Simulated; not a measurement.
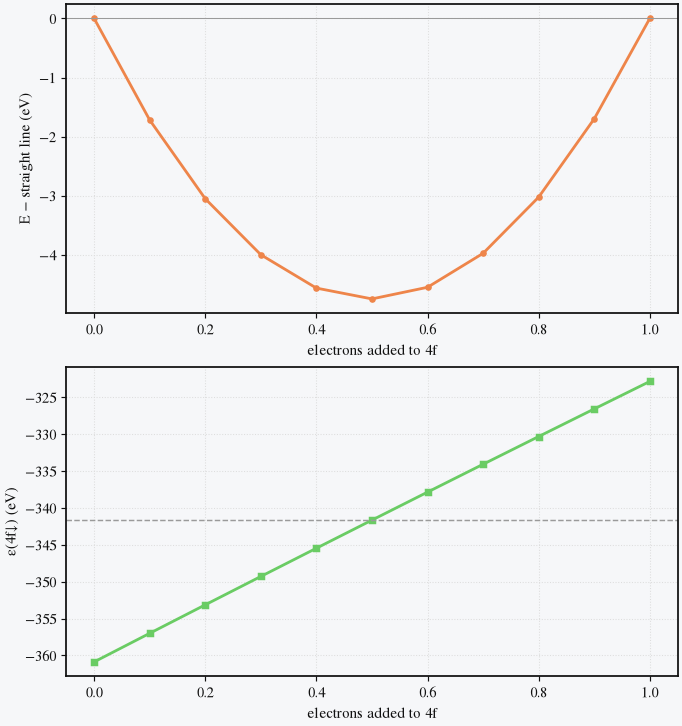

All numbers are computed, not measured: scalar-relativistic Kohn-Sham, PBE, spin-polarised, spherical densities, finite nucleus (the in-house radial solver). The occupation of the 4f shell is varied from Ac⁴⁺ ([Xe] 4f13 5d10 6s2 6p6 (high spin)) to Ac³⁺ ([Rn]), with spherical fractional occupations. The plot shows the total energy less the straight line between the end points, and the eigenvalue of 4f↓ (the dashed line is minus the energy to take the whole electron out).

### Is the energy convex or concave in the occupation, and by how much?

The curve is convex (below the straight line), with the largest deviation among the points computed, −4.75 eV, at 0.5. The end points differ by 341.6 eV, the energy to take the electron out. The eigenvalue, which is the slope of the energy (Janak's theorem), moves from −360.9 eV at 0 to −322.9 eV at 1; for a straight line it would stay constant, and a parabola would sag by an eighth of this change, scaled to a whole electron, 4.75 eV. Convexity is the mark of the delocalisation error, which puts fractional charges too low; for p, d and f shells the spherical spreading of the fraction adds to it. The shell lies under occupied ones, so the straight line is a guide here rather than an exact condition.

Cost: 11 timed runs behind this needed 0.21 to 0.23 s of wall time each (median 0.22 s), on one thread (processor not recorded).
